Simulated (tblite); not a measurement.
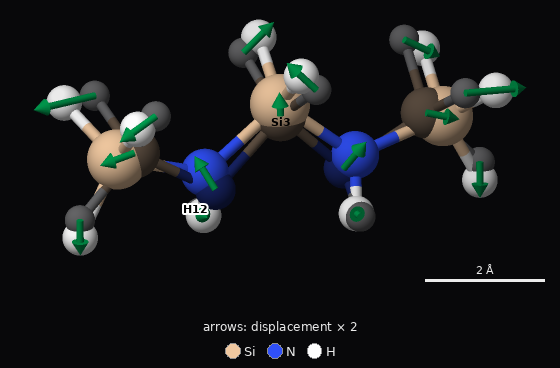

This is a relaxation of Si3N2H10. The starting structure is drawn faded, the final one solid; green arrows show the displacements, magnified 2 times. The two geometries are superimposed by the best rigid fit.

A ball-and-stick model, seen at a tilt.

Method: GFN2-xTB geometry optimisation, gas phase (tblite). 

Atoms of which element are displaced furthest, and by how much?

Hydrogen: up to 0.60 Å, against 0.35 Å for nitrogen.

Describe the change and its energy.

After 75 geometry steps the energy has fallen by 17.9 kcal/mol. The largest moves after the best rigid fit, 0.60 Å, are those of H atoms. Largest moves by element: H 0.60 Å, N 0.35 Å, Si 0.31 Å. Some distances before and after: Si–Si 2.753 → 3.093 Å, N–Si 1.674 → 1.730 Å, H–Si 1.489 → 1.460 Å, N–Si 1.702 → 1.728 Å. Bond angles that change, for instance: Si–N–Si 109.3° → 126.9°, Si–N–Si 109.6° → 126.8°, N–Si–N 96.8° → 104.9°.

Timing: the GFN2-xTB geometry optimisation behind this (15 atoms in its input) took 0.81 s on one thread of Arm Neoverse N1, with a peak memory of 0.18 GiB. The host was shared, so the time is rough.
